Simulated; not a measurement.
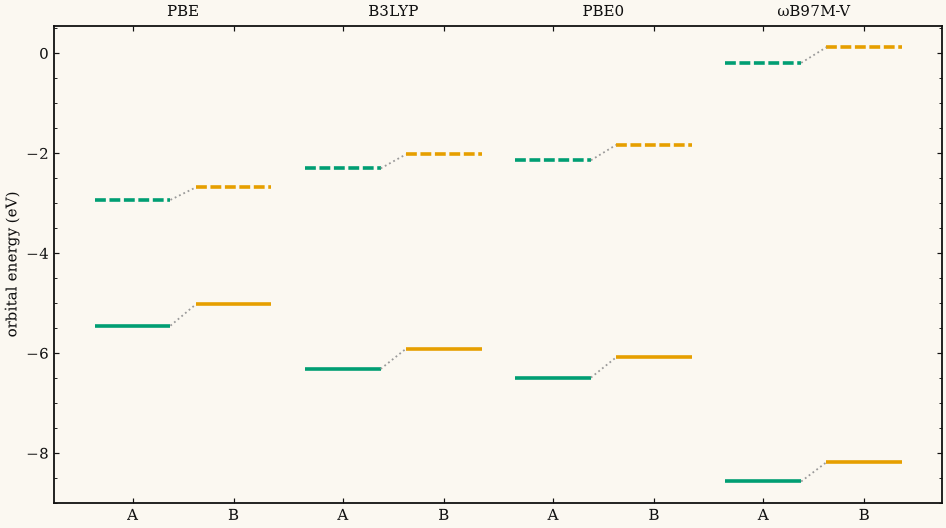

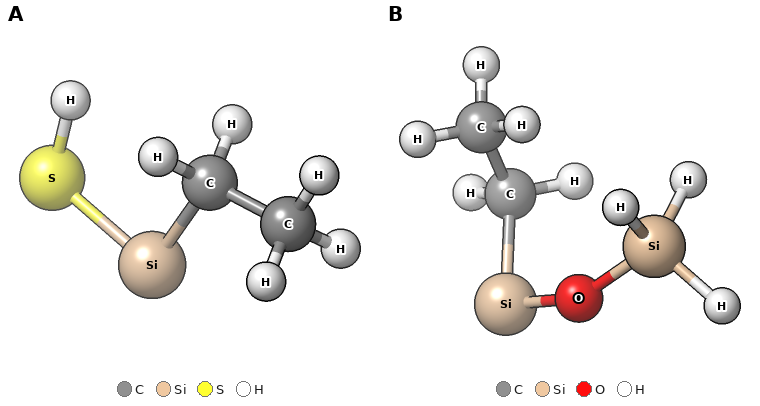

One change: A, C₂H₆SSi (SMILES CC[Si]S), becomes B, C₂H₈OSi₂ (SMILES CC[Si]O[SiH3]). SH on Si is replaced by SiH₃O (bound through O). HOMO (solid) and LUMO (dashed) computed in def2-TZVPP at PBE0-D4/def2-TZVP geometries, both minima by their frequencies, gas phase. Empty levels above zero depend strongly on the basis.

Q: What does the change do to HOMO and LUMO?

A: PBE: the HOMO rises by 0.42 eV, the LUMO rises by 0.25 eV, and the separation goes from 2.52 to 2.34 eV. B3LYP: the HOMO rises by 0.40 eV, the LUMO rises by 0.28 eV, and the separation goes from 4.01 to 3.89 eV. PBE0: the HOMO rises by 0.41 eV, the LUMO rises by 0.31 eV, and the separation goes from 4.35 to 4.25 eV. ωB97M-V: the HOMO rises by 0.38 eV, the LUMO rises by 0.31 eV, and the separation goes from 8.37 to 8.30 eV.

Q: Do the functionals agree on the effect?

A: They agree on the direction for both levels; the HOMO shift lies between 0.38 and 0.42 eV and the LUMO shift between 0.25 and 0.31 eV, while the separations themselves differ by up to 6.0 eV between functionals.

Known limits of this run: one conformer of each flexible molecule.
